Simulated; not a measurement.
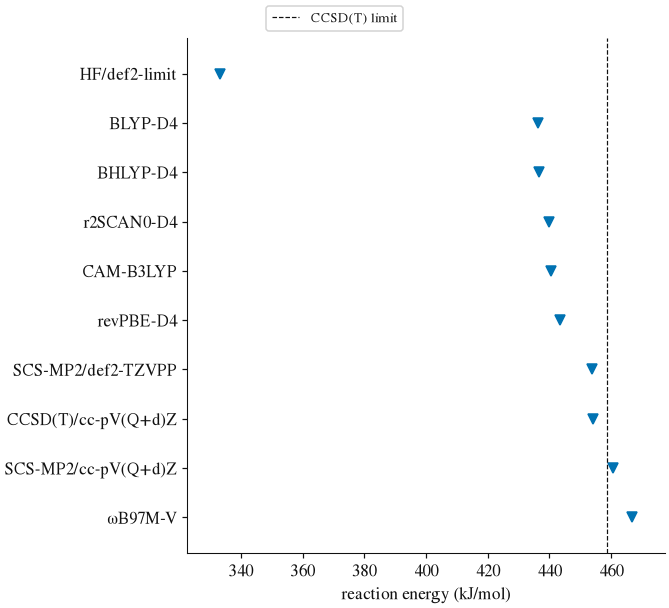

Electronic reaction energy of BHSF₂ (FB(F)S) → BF₂ (F[B]F) [doublet] + HS ([SH]) [doublet] (SMILES in brackets) at several levels (functionals in def2-TZVPP unless a basis is named), isolated molecules at PBE0-D4 triple-zeta geometries, minima by their frequencies, no zero-point or thermal terms. The line is frozen-core CCSD(T) at the basis limit (scheme: direct). No dispersion term is added to CAM-B3LYP. The distance of SCS-MP2/def2-TZVPP, CCSD(T)/cc-pV(Q+d)Z and SCS-MP2/cc-pV(Q+d)Z to the limit includes basis error. The limit lies 10.2 kJ/mol from CCSD(T)/def2-TZVPP, so the line itself is uncertain by a part of that.

Question: What range do the values span, the line included?

Answer: From 333.3 kJ/mol (HF/def2-limit) to 466.7 kJ/mol (ωB97M-V).

Question: Give the values.

Answer:
```tsv
level	kJ/mol	less CCSD(T) limit
HF/def2-limit	333.3	−125.4
BLYP-D4	436.2	−22.5
BHLYP-D4	436.7	−22.1
r2SCAN0-D4	439.8	−18.9
CAM-B3LYP	440.4	−18.4
revPBE-D4	443.3	−15.4
SCS-MP2/def2-TZVPP	453.7	−5.0
CCSD(T)/cc-pV(Q+d)Z	454.1	−4.7
SCS-MP2/cc-pV(Q+d)Z	460.5	1.7
ωB97M-V	466.7	8.0
CCSD(T) limit	458.7	0.0
```
